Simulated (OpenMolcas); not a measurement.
## Run report: CF3 (charge −1), single-point calculation

System: CF3, charge −1.
Method: HF/STO-3G, UHF (OpenMolcas 26.06).

The geometry comes from this level: PBE0-D4/def2-TZVPD.

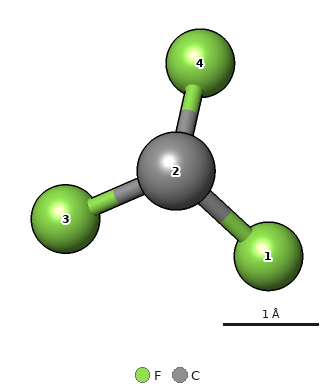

The structure (ball-and-stick view, seen on its broad side; atoms are numbered from 1 in the order of the input). Bond lengths as drawn: C–F 1.42 Å.

### Results in brief

| quantity | value |
| --- | --- |
| outcome | converged |
| total energy | −331.316350 hartree |
| basis functions | 20 |
| HOMO | 2.70 eV |
| LUMO | 25.45 eV |
| hardware | 1 thread of Arm Neoverse V2, 24 GiB of memory available, shared host |
| wall time | 1.6 s |
| peak memory | 0.36 GiB |

### Input
```
* CF3 Hartree-Fock

&GATEWAY
  BasLib
  $CurrDir
  Coord
  geom.xyz
  Basis
  STO-3G
  Group
  NoSym

&SEWARD

&SCF
  UHF
  Charge
  -1
  Scramble
  0.25
  PrOrbitals
  1 1
```

### File geom.xyz
```
4

F     -1.222100     0.038800     0.331900
C     -0.066700    -0.100500    -0.481500
F      0.670200    -1.034400     0.293700
F      0.618700     1.096100    -0.144200
```

Launch command:
```bash
export MOLCAS_MEM=1860
pymolcas step1.input > step1.log
```

### Log
```
--- Start Module: gateway ---

                                              &GATEWAY

                       available to each process: 1.9 GB of memory, 1 thread

 Basis Set     1 Label: F.STO-3G
 Basis set is read from library:.
 basistype.tbl is not found

 Basis Set     2 Label: C.STO-3G
 Basis set is read from library:.
 basistype.tbl is not found

 Basis Set     3 Label: F.STO-3G
 Basis set is read from library:.
 basistype.tbl is not found

++    Symmetry information:
      ---------------------

                    Character Table for C1

                             E
                    a        1  x, y, xy, Rz, z, xz, Ry, yz, Rx, I
--

++    Basis set information:
      ----------------------

      Basis set label: F.STO-3G.........

      Electronic valence basis set:
      ------------------
      Associated Effective Charge   9.000000 au
      Associated Actual Charge      9.000000 au
      Nuclear Model: Point charge

      Shell  nPrim  nBasis  Cartesian Spherical Contaminant
         s       6       2        X
         p       3       1        X

      Basis set label: C.STO-3G.........

      Electronic valence basis set:
      ------------------
      Associated Effective Charge   6.000000 au
      Associated Actual Charge      6.000000 au
      Nuclear Model: Point charge

      Shell  nPrim  nBasis  Cartesian Spherical Contaminant
         s       6       2        X
         p       3       1        X

      Basis set label: F.STO-3G.........

      Electronic valence basis set:
      ------------------
      Associated Effective Charge   9.000000 au
      Associated Actual Charge      9.000000 au
      Nuclear Model: Point charge

      Shell  nPrim  nBasis  Cartesian Spherical Contaminant
         s       6       2        X
         p       3       1        X
--

++    Molecular structure info:
      -------------------------

                    ************************************************
                    **** Cartesian Coordinates / bohr, angstrom ****
                    ************************************************

     Center  Label                x              y              z                     x              y              z
        1      F1              -2.309434       0.073321       0.627200             -1.222100       0.038800       0.331900
        2      C2              -0.126045      -0.189917      -0.909903             -0.066700      -0.100500      -0.481500
        3      F3               1.266494      -1.954733       0.555013              0.670200      -1.034400       0.293700
        4      F4               1.169174       2.071329      -0.272499              0.618700       1.096100      -0.144200

                    ***************************************
                    *    InterNuclear Distances / bohr    *
                    ***************************************

               1 F1            2 C2            3 F3            4 F4
    1 F1       0.000000
    2 C2       2.683127        0.000000
    3 F3       4.111628        2.683229        0.000000
    4 F4       4.111229        2.682743        4.111377        0.000000

                    *******************************************
                    *    InterNuclear Distances / angstrom    *
                    *******************************************

               1 F1            2 C2            3 F3            4 F4
    1 F1       0.000000
    2 C2       1.419850        0.000000
    3 F3       2.175780        1.419903        0.000000
    4 F4       2.175569        1.419646        2.175647        0.000000

                    **************************************
                    *    Valence Bond Angles / degree    *
                    **************************************
                          Atom centers                 Phi
                      1 F1       2 C2       3 F3       100.03
                      1 F1       2 C2       4 F4       100.02
                      3 F3       2 C2       4 F4       100.03
--

            Nuclear Potential Energy            119.48322757 au

--- Stop Module: gateway /rc=_RC_ALL_IS_WELL_ ---

--- Start Module: seward ---

                                              &SEWARD

                       available to each process: 1.9 GB of memory, 1 thread

               SEWARD will generate:
                  Multipole Moment integrals up to order  2
                  Kinetic Energy integrals
                  Nuclear Attraction integrals (point charge)
                  One-Electron Hamiltonian integrals
                  Velocity integrals
                  Orbital angular momentum around (  0.0128   0.0193   0.0922 )
                  Velocity quadrupole around (  0.0128   0.0193   0.0922 )
                  Two-Electron Repulsion integrals

                   Integrals are discarded if absolute value <: 1.00E-14
                   Integral cutoff threshold is set to       <: 1.00E-16

            Nuclear Potential Energy            119.48322757 au

      Basis set specifications :
      Symmetry species         a
      Basis functions           20

--- Stop Module: seward /rc=_RC_ALL_IS_WELL_ ---

--- Start Module: scf ---

                                                &SCF

                       available to each process: 1.9 GB of memory, 1 thread

++    Input section:
      --------------

      Header of the integral files:

      Cartesian coordinates in angstrom:
      -----------------------------------------------------
      No.  Label        X            Y            Z
      -----------------------------------------------------
       1   F1        -1.22210000   0.03880000   0.33190000
       2   C2        -0.06670000  -0.10050000  -0.48150000
       3   F3         0.67020000  -1.03440000   0.29370000
       4   F4         0.61870000   1.09610000  -0.14420000
      -----------------------------------------------------
      Nuclear repulsion energy =  119.48322757
--

++    Orbital specifications:
      -----------------------

      Symmetry species               1
                                     a
      Frozen orbitals                0
      Start temperature = 0.500
      End temperature   = 0.010
      Temperature Factor= 0.460
      Deleted orbitals               0
      Total number of orbitals      20
      Number of basis functions     20
--

      Molecular charge                          -1.000

++    Optimization specifications:
      ----------------------------

      SCF Algorithm: Conventional USCF
      D(i)-D(i-1) density differences are used
      Number of density matrices in core                 5
      Maximum number of NDDO SCF iterations            400
      Maximum number of HF SCF iterations              400
      Threshold for SCF energy change             1.00E-09
      Threshold for density matrix                1.00E-04
      Threshold for Fock matrix                   1.50E-04
      Threshold for linear dependence             1.00E-09
      Threshold at which DIIS is turned on        1.50E-01
      Maximum depth in the DIIS procedure                5
      Maximum depth in the BFGS Hessian update          30
      Threshold at which QNR/C2DIIS is turned on  7.50E-02
      Threshold for Norm(delta) (QNR/C2DIIS)      1.00E-03
      All orbitals punched on: UHFORB
--

      Input vectors read from INPORB
      Orbital file label: *Guess orbitals
      Start orbitals are scrambled in order to introduce symmetry breaking

++ Convergence information
                               UHF SCF        iterations: Energy and convergence statistics

Iter     Tot. SCF        One-elec.       Two-elec.     Energy      Max Dij or  Max Fij      DNorm      TNorm      AccCon     Time
         Energy          Energy          Energy        Change      Delta Norm                                                in Sec.
   1  -327.013514110  -716.671994808   270.175253128   0.00E+00    8.69E-02*   1.98E+00*    9.30E+00   7.26E+01   None         0.
   2  -329.411712392  -718.655829875   269.760889913  -2.40E+00*   2.98E-01*   4.44E-01*    3.89E+00   7.26E+01   EDIIS        0.
   3  -331.007364432  -717.808217747   267.317625745  -1.60E+00*   1.83E-01*   8.83E-02*    3.57E+00   7.22E+01   EDIIS        0.
   4  -331.290988749  -717.257161145   266.482944825  -2.84E-01*   8.51E-02*   3.93E-02*    1.09E+00   7.21E+01   EDIIS        0.
   5  -331.307816366  -717.205552751   266.414508814  -1.68E-02*   4.87E-02*   2.11E-02*    3.95E-01   7.21E+01   EDIIS        0.
   6  -331.312780308  -717.183726981   266.387719103  -4.96E-03*   3.20E-02*   1.40E-02*    2.16E-01   7.21E+01   EDIIS        0.

       Fermi aufbau procedure completed!
      nOcc(alpha)=   17
      nOcc(beta) =   17

   7  -331.314670970  -717.175595674   266.377697134  -1.89E-03*   8.83E-03*   2.68E-02*    1.31E-01   7.21E+01   c2DIIS       0.
   8  -331.316210226  -717.165585458   266.366147663  -1.54E-03*   1.34E-02*   2.49E-03*    4.49E-02   7.21E+01   QNRc2DIIS    0.
   9  -331.316283100  -717.167738300   266.368227631  -7.29E-05*   2.63E-02*   1.66E-03*    2.58E-02   7.21E+01   QNRc2DIIS    0.
  10  -331.316343422  -717.169082556   266.369511564  -6.03E-05*   3.89E-03*   6.22E-04*    5.05E-02   7.21E+01   QNRc2DIIS    0.
  11  -331.316347088  -717.169056635   266.369481977  -3.67E-06*   5.26E-03*   4.42E-04*    7.54E-03   7.21E+01   QNRc2DIIS    0.
  12  -331.316349731  -717.168326850   266.368749549  -2.64E-06*   5.08E-04    4.52E-05     1.03E-02   7.21E+01   QNRc2DIIS    0.
  13  -331.316349769  -717.168426286   266.368848947  -3.84E-08*   8.52E-05    1.39E-05     9.41E-04   7.21E+01   QNRc2DIIS    0.
  14  -331.316349771  -717.168422301   266.368844960  -1.89E-09*   1.36E-04    7.45E-06     1.62E-04   7.21E+01   QNRc2DIIS    0.
  15  -331.316349772  -717.168425005   266.368847664  -8.42E-10    3.62E-05    3.84E-06     2.55E-04   7.21E+01   QNRc2DIIS    0.

       Convergence after  15 Iterations
--

 *****************************************************************************************************************************
 *                                             SCF/KS-DFT Program, Final results                                             *
 *                                                       Final Results                                                       *
 *****************************************************************************************************************************

::    Total SCF energy                               -331.3163497716
      One-electron energy                            -717.1684250051
      Two-electron energy                             266.3688476635
      Nuclear repulsion energy                        119.4832275699
      Kinetic energy (interpolated)                   330.4379131836
      Virial theorem                                    1.0026584013
      Total spin, S(S+1)                                0.0000000003
      Total spin, S                                     0.0000000003
      Max non-diagonal density matrix element           0.0000145772
      Max non-diagonal Fock matrix element              0.0000031068

      All orbitals with orbital energies smaller than  E(LUMO)+0.5 are printed

++    Molecular orbitals:
      -------------------

      Title: UHF orbitals (alpha)

      Molecular orbitals for symmetry species 1: a

          Orbital            1         2         3         4         5         6         7         8         9        10
          Energy          -25.5177  -25.5175  -25.5174  -10.6628   -1.1949   -1.1084   -1.1084   -0.4216   -0.2394   -0.2394
          Occ. No.          1.0000    1.0000    1.0000    1.0000    1.0000    1.0000    1.0000    1.0000    1.0000    1.0000

          Orbital           11        12        13        14        15        16        17        18        19        20
          Energy           -0.2263   -0.1415   -0.1414   -0.1067   -0.0856   -0.0856    0.0993    0.9351    0.9352    1.0294
          Occ. No.          1.0000    1.0000    1.0000    1.0000    1.0000    1.0000    1.0000    0.0000    0.0000    0.0000

--

      All orbitals with orbital energies smaller than  E(LUMO)+0.5 are printed

++    Molecular orbitals:
      -------------------

      Title: UHF orbitals (beta)

      Molecular orbitals for symmetry species 1: a

          Orbital            1         2         3         4         5         6         7         8         9        10
          Energy          -25.5177  -25.5175  -25.5174  -10.6628   -1.1949   -1.1084   -1.1084   -0.4216   -0.2394   -0.2394
          Occ. No.          1.0000    1.0000    1.0000    1.0000    1.0000    1.0000    1.0000    1.0000    1.0000    1.0000

          Orbital           11        12        13        14        15        16        17        18        19        20
          Energy           -0.2263   -0.1415   -0.1414   -0.1067   -0.0856   -0.0856    0.0993    0.9351    0.9352    1.0294
          Occ. No.          1.0000    1.0000    1.0000    1.0000    1.0000    1.0000    1.0000    0.0000    0.0000    0.0000

--

++    Molecular charges:
      ------------------

      Mulliken charges per centre and basis function type
      ---------------------------------------------------

                            F1                      C2                      F3                      F4
                     alpha        beta       alpha        beta       alpha        beta       alpha        beta
      1s           1.9717      1.9717      1.7588      1.7588      1.9717      1.9717      1.9716      1.9716
      2px          0.8115      0.8115      0.3030      0.3030      0.9112      0.9112      0.9206      0.9206
      2pz          0.9003      0.9003      0.6387      0.6387      0.9084      0.9084      0.9744      0.9744
      2py          0.9793      0.9793      0.3114      0.3114      0.8715      0.8715      0.7960      0.7960
      Total        4.6627      4.6627      3.0119      3.0118      4.6627      4.6627      4.6627      4.6627
      Total              9.3254                  6.0237                  9.3255                  9.3254

      Charge           -0.3254                 -0.0237                 -0.3255                 -0.3254

      Total electronic charge=   34.000000

      Total            charge=   -1.000000
--

++    Molecular orbitals:
      -------------------

      Title: Natural orbitals

      Molecular orbitals for symmetry species 1: a

          Orbital            1         2         3         4         5         6         7         8         9        10
          Energy          -25.5177  -25.5175  -25.5174  -10.6627   -1.1802   -1.0839   -1.0950   -0.3890   -0.1962   -0.2211
          Occ. No.          2.0000    2.0000    2.0000    2.0000    2.0000    2.0000    2.0000    2.0000    2.0000    2.0000

          Orbital           11        12        13        14        15        16        17        18        19        20
          Energy           -0.1949   -0.1293   -0.1054   -0.0838   -0.2086   -0.1900    0.0774    0.9409    0.9541    1.0047
          Occ. No.          2.0000    2.0000    2.0000    2.0000    2.0000    2.0000    2.0000    0.0000    0.0000    0.0000

--

++    Molecular properties:
      ---------------------

      Charge (e):
                      =   -1.0000
      Dipole Moment (debye):
      Origin of the operator (angstrom)=    0.0068    0.0102    0.0488
                   X=  1.7290E-01               Y=  2.6078E-01               Z=  1.2452E+00           Total=  1.2839E+00
      Center of Charge (angstrom)
                     X=   -0.02920278               Y=   -0.04409917               Z=   -0.21043371
      Quadrupole Moment (debye*angstrom):
      Origin of the operator (angstrom)=    0.0068    0.0102    0.0488
                  XX= -2.0910E+01              XY=  2.8089E-02              XZ=  1.3142E-01              YY= -2.0886E+01
                  YZ=  1.9799E-01              ZZ= -1.9980E+01
      In traceless form (debye*angstrom)
                  XX= -4.7680E-01              XY=  4.2133E-02              XZ=  1.9713E-01              YY= -4.4167E-01
                  YZ=  2.9699E-01              ZZ=  9.1848E-01
--

--- Stop Module: scf /rc=_RC_ALL_IS_WELL_ ---

.##################.
.# Happy landing! #.
.##################.

    Timing: Wall=1.40 User=1.08 System=0.31
```

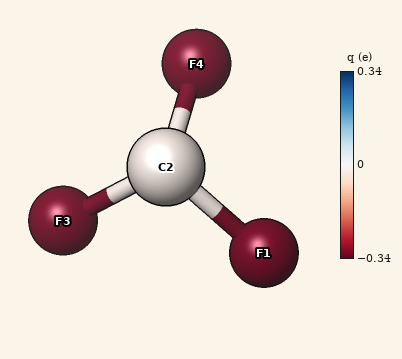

Mulliken charges, as the colour of each atom (ball-and-stick view, seen at a tilt; atoms are numbered from 1 in the order of the input). By element: F −0.33 and C −0.02 e.
